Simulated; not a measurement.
# singlet GaHClO−: levels of theory compared

Wanted: a comparison of 6 runs (CAM-B3LYP/def2-SVPD, HSE06/def2-SVPD, PBE0/def2-SVPD, r2SCAN/def2-SVPD, r2SCAN0/def2-SVPD, CCSD/def2-SVPD) of singlet GaHClO−. 

The calculation is run with an electronic-structure code.

70 further runs of the same task are left out: 1 that didn't finish, 69 set aside as unsound or not needed. Runs told in other sessions of the task aren't counted.

## Step 1: The structure to begin with

GaHClO−: 4 atoms, total charge -1, spin state singlet. As SMILES of the parent species, `[O][GaH][Cl]`. The coordinates come from a PBE0-D4/def2-TZVP relaxation. That shape belongs to the parent species and isn't relaxed for this state.

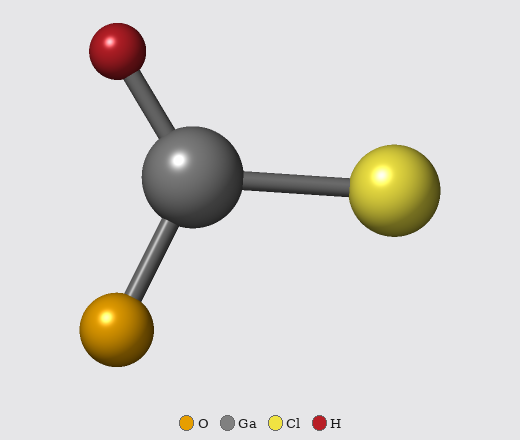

Viewed from a chosen angle; oxygen amber, gallium grey, chlorine yellow, hydrogen red.

## Step 2: The energy at CAM-B3LYP/def2-SVPD (run 1)

in.yaml

```yaml
basis:
  gaussian:
    orbitals: def2-SVPD
crystal:
  periodic: [false, false, false]
  atoms:
    - {symbol: O, position_ang: [-1.739800, -0.117700, -0.212200]}
    - {symbol: Ga, position_ang: [0.030900, 0.144300, -0.061200]}
    - {symbol: Cl, position_ang: [1.050700, -1.557300, 0.708800]}
    - {symbol: H, position_ang: [0.713700, 1.470500, -0.455700]}
total_charge: -1
hamiltonian:
  xc: {name: CAM-B3LYP}
accuracy: high
output: {orbitals: {seedname: orbitals}}
```

Run with:

```
$ dft run in.yaml --threads 1 --pin off --max-ram 3480MiB --events-out events.jsonl --progress --plain --runs-dir runs
```

Output:

```text
Warning: RAYON_NUM_THREADS=1 ignored (pool sized by the plan → 1); use --threads N
Functional definition: CAM-B3LYP
  name "CAM-B3LYP"
  parameter alpha = 0.19
  parameter beta = 0.46
  parameter omega = 0.33/bohr
  parameter ac = 0.81
  exchange = (1 - alpha - beta)*b88_x + beta*b88_x_sr(omega) + alpha*exact_x + beta*exact_x_lr(omega)
  correlation = (1 - ac)*vwn5_c + ac*lyp_c
1790 factors; integrals over basis functions are off by at most 3.9e-9 eV
502 factors; integrals over basis functions are off by at most 2.2e-9 eV
mean field evaluation 1: about -66953.2605 eV, gradient 4.5e1 eV
mean field evaluation 2: about -66916.1285 eV, gradient 1.4e2 eV
mean field evaluation 4: about -66957.3344 eV, gradient 7.3e0 eV
mean field evaluation 8: about -66957.4471 eV, gradient 4.0e-1 eV
mean field evaluation 16: about -66957.4476 eV, gradient 2.2e-4 eV
mean field -66957.44761720 eV, -2460.6408145442 hartree, gradient 4.9e-8 eV, S^2 0.000000; 0 other end points of the search recorded, 0 dependent functions left out
reference -66957.44763236 eV, -2460.6408151012 hartree; 29, 29 occupied and 67, 67 virtual orbitals, 1790 factors
Total energy: -66957.44763236 eV, -2460.6408151012 hartree
```

Wall time 9.9 s (1 thread of Arm Neoverse V2, shared host); peak memory 0.37 GiB.

## Step 3: A single-point energy at HSE06/def2-SVPD (run 2)

in.yaml

```yaml
crystal:
  periodic: [false, false, false]
  atoms:
    - symbol: O
      position_ang: [-1.739800, -0.117700, -0.212200]
    - symbol: Ga
      position_ang: [0.030900, 0.144300, -0.061200]
    - symbol: Cl
      position_ang: [1.050700, -1.557300, 0.708800]
    - symbol: H
      position_ang: [0.713700, 1.470500, -0.455700]
basis:
  gaussian: {orbitals: def2-SVPD}
hamiltonian: {xc: hse06}
total_charge: -1
output: {orbitals: {seedname: orbitals}}
accuracy: high
```

Run with:

```
$ dft run in.yaml --threads 1 --pin off --max-ram 3480MiB --events-out events.jsonl --progress --plain --runs-dir runs
```

Output:

```text
Warning: RAYON_NUM_THREADS=1 ignored (pool sized by the plan → 1); use --threads N
Functional definition: HSE06
  name "HSE06"
  parameter a = 0.25
  parameter omega = 0.11/bohr
  exchange = pbe_x - a*pbe_x_sr(omega) + a*exact_x_sr(omega)
  correlation = pbe_c
1790 factors; integrals over basis functions are off by at most 3.9e-9 eV
133 factors; integrals over basis functions are off by at most 1.3e-9 eV
mean field evaluation 1: about -66937.1366 eV, gradient 4.2e1 eV
mean field evaluation 2: about -66815.7747 eV, gradient 1.8e2 eV
mean field evaluation 4: about -66940.7403 eV, gradient 9.6e0 eV
mean field evaluation 8: about -66940.9152 eV, gradient 1.2e0 eV
mean field evaluation 16: about -66940.9192 eV, gradient 3.4e-4 eV
mean field -66940.91917699 eV, -2460.0334055697 hartree, gradient 3.0e-8 eV, S^2 0.000000; 0 other end points of the search recorded, 0 dependent functions left out
reference -66940.91918012 eV, -2460.0334056846 hartree; 29, 29 occupied and 67, 67 virtual orbitals, 1790 factors
Total energy: -66940.91918012 eV, -2460.0334056846 hartree
```

Run time: 8.7 s. Hardware: 1 thread of Arm Neoverse V2, shared host; peak memory 0.33 GiB.

Runs 3 to 5 aren't shown in full; the table further down has their settings and results.

## Step 4: A single-point energy at CCSD/def2-SVPD (run 6)

input.yaml

```yaml
crystal:
  periodic: [false, false, false]
  atoms:
    - {symbol: O, position_ang: [-1.739800, -0.117700, -0.212200]}
    - {symbol: Ga, position_ang: [0.030900, 0.144300, -0.061200]}
    - {symbol: Cl, position_ang: [1.050700, -1.557300, 0.708800]}
    - {symbol: H, position_ang: [0.713700, 1.470500, -0.455700]}
basis:
  gaussian:
    orbitals: def2-SVPD
scf:
  omitted_lower_state_checks: [cluster_reference, increment]
total_charge: -1
correlation:
  method: ccsd
  frozen_orbitals: {Cl: 5, Ga: 9, H: 0, O: 1}
accuracy: high
```

Run with:

```
$ dft run input.yaml --threads 1 --pin off --max-ram 3480MiB --events-out events.jsonl --progress --plain --runs-dir runs
```

Output:

```text
Warning: RAYON_NUM_THREADS=1 ignored (pool sized by the plan → 1); use --threads N
Functional definition: HF
  name "HF"
  exchange = exact_x
  correlation = 0
these checks for a lower state are left out or cut short: cluster_reference, increment
1790 factors; integrals over basis functions are off by at most 3.9e-9 eV
mean field evaluation 1: about -66877.1739 eV, gradient 3.4e1 eV
mean field evaluation 2: about -66877.2218 eV, gradient 3.4e1 eV
mean field evaluation 4: about -66880.1998 eV, gradient 3.0e0 eV
mean field evaluation 8: about -66880.2410 eV, gradient 1.6e-1 eV
mean field evaluation 16: about -66880.2413 eV, gradient 2.4e-8 eV
mean field -66880.24133038 eV, -2457.8035358357 hartree, gradient 2.4e-8 eV, S^2 0.000000; 0 other end points of the search recorded, 0 dependent functions left out
15 core orbitals not correlated: weight in the atoms' cores, before any rotation towards them, 1.000 or more for the frozen orbitals, at most 0.000 for the correlated occupied ones
reference -66880.24133038 eV, -2457.8035358357 hartree; 14, 14 occupied and 67, 67 virtual orbitals, 1790 factors
second order -16.25333563 eV of doubles, -0.00000000 eV of singles
cycle   1  -15.32180529 eV  change    9.3e-1 eV  update   1.8e-1
cycle   2  -15.94721653 eV  change   -6.3e-1 eV  update   8.8e-2
cycle   3  -16.12511072 eV  change   -1.8e-1 eV  update   4.0e-2
cycle   4  -16.13563316 eV  change   -1.1e-2 eV  update   1.7e-2
cycle   5  -16.12375153 eV  change    1.2e-2 eV  update   7.9e-3
cycle   6  -16.12542456 eV  change   -1.7e-3 eV  update   3.9e-3
cycle   7  -16.12770725 eV  change   -2.3e-3 eV  update   1.6e-3
cycle   8  -16.12732935 eV  change    3.8e-4 eV  update   7.7e-4
cycle   9  -16.12708118 eV  change    2.5e-4 eV  update   3.0e-4
cycle  10  -16.12730718 eV  change   -2.3e-4 eV  update   1.4e-4
cycle  11  -16.12720066 eV  change    1.1e-4 eV  update   7.8e-5
cycle  12  -16.12712766 eV  change    7.3e-5 eV  update   3.6e-5
cycle  13  -16.12717932 eV  change   -5.2e-5 eV  update   1.5e-5
cycle  14  -16.12715940 eV  change    2.0e-5 eV  update   7.2e-6
cycle  15  -16.12716107 eV  change   -1.7e-6 eV  update   2.8e-6
cycle  16  -16.12716302 eV  change   -1.9e-6 eV  update   1.6e-6
cycle  17  -16.12716279 eV  change    2.3e-7 eV  update   9.6e-7
cycle  18  -16.12716255 eV  change    2.4e-7 eV  update   4.1e-7
cycle  19  -16.12716224 eV  change    3.1e-7 eV  update   2.7e-7
cycle  20  -16.12716220 eV  change    4.2e-8 eV  update   1.4e-7
cycle  21  -16.12716229 eV  change   -9.3e-8 eV  update   7.3e-8
cycle  22  -16.12716227 eV  change    2.0e-8 eV  update   1.5e-7
cycle  23  -16.12716234 eV  change   -7.0e-8 eV  update   5.1e-8
cycle  24  -16.12716235 eV  change   -1.0e-8 eV  update   3.5e-8
cycle  25  -16.12716235 eV  change   -1.1e-9 eV  update   1.6e-8
cycle  26  -16.12716235 eV  change    1.2e-9 eV  update   8.8e-9
cycle  27  -16.12716235 eV  change  -9.3e-10 eV  update   4.2e-9
cycle  28  -16.12716236 eV  change   -2.4e-9 eV  update   2.8e-9
Total energy: -66896.36849274 eV, -2458.3961981209 hartree
Checks for a lower state left out: cluster_reference, increment
```

It took 21 s on 1 thread of Arm Neoverse V2, shared host; peak memory 0.53 GiB.

## Step 5: The series

```
run                level  frozen core orbitals   energy (Eh)  HOMO energy (eV)  LUMO energy (eV)  HOMO–LUMO gap (eV)  wall time
  1  CAM-B3LYP/def2-SVPD                     –  -2460.640815             -2.35              4.27                6.62      9.9 s
  2      HSE06/def2-SVPD                     –  -2460.033406             -0.52              3.52                4.04      8.7 s
  3       PBE0/def2-SVPD                     –  -2460.044849             -0.92              3.82                4.74      8.1 s
  4     r2SCAN/def2-SVPD                     –  -2460.462198              0.24              3.55                3.30       14 s
  5    r2SCAN0/def2-SVPD                     –  -2460.411535             -1.09              4.15                5.24       19 s
  6       CCSD/def2-SVPD                    15  -2458.396198                 –                 –                   –       21 s
```

## Step 6: Results

| quantity | value |
| --- | --- |
| run 6: total energy | -2458.39620 Eh |
| run 6: correlation energy (15 core orbitals frozen) | -592.7 mEh |
| run 6: T1 diagnostic | 0.024 |

Over runs 1, 2, 3, 4, 5 the HOMO–LUMO gap runs from 3.30 eV (r2SCAN/def2-SVPD) to 6.62 eV (CAM-B3LYP/def2-SVPD). The empty levels of an anion lie above zero and hang on the basis. Totals of different functionals can't be ranked against each other. In run 4 the HOMO lies above zero, from self-interaction, a short basis or an electron that isn't bound. All runs together took 80 s, the longest 21 s.
